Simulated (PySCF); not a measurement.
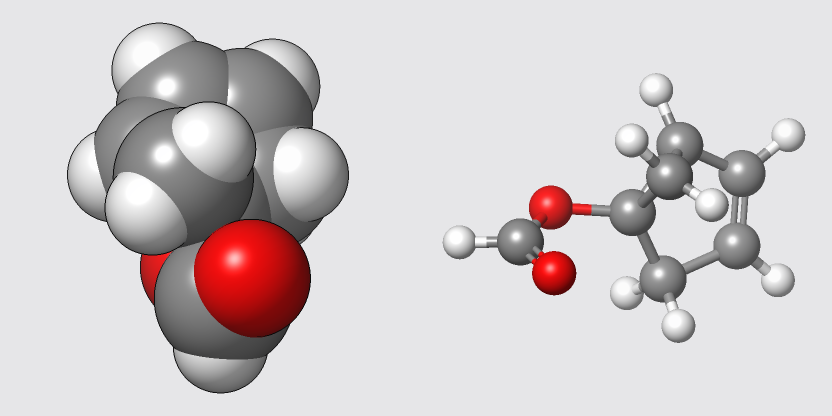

The same structure drawn twice, from different directions. Colours: oxygen red, carbon grey, hydrogen white.

Geometry: a frame of a GFN2-xTB molecular-dynamics simulation, not a minimum.

Identify the structure.

Formula C₇H₈O₂. SMILES: `O=CO[C@@]12CC=C[C@@H]1C2`. Independent rings (smallest set): 1 of 3 members, 1 of 5 members. Among its groups: ester, alkene. Coordination, clear cases only: 3 C trigonal planar; 1 O bent; 1 C tetrahedral.

The PBE0/pcSseg-1 NMR shielding run behind this (17 atoms in its input) took 1.7 min on one thread (processor not recorded).
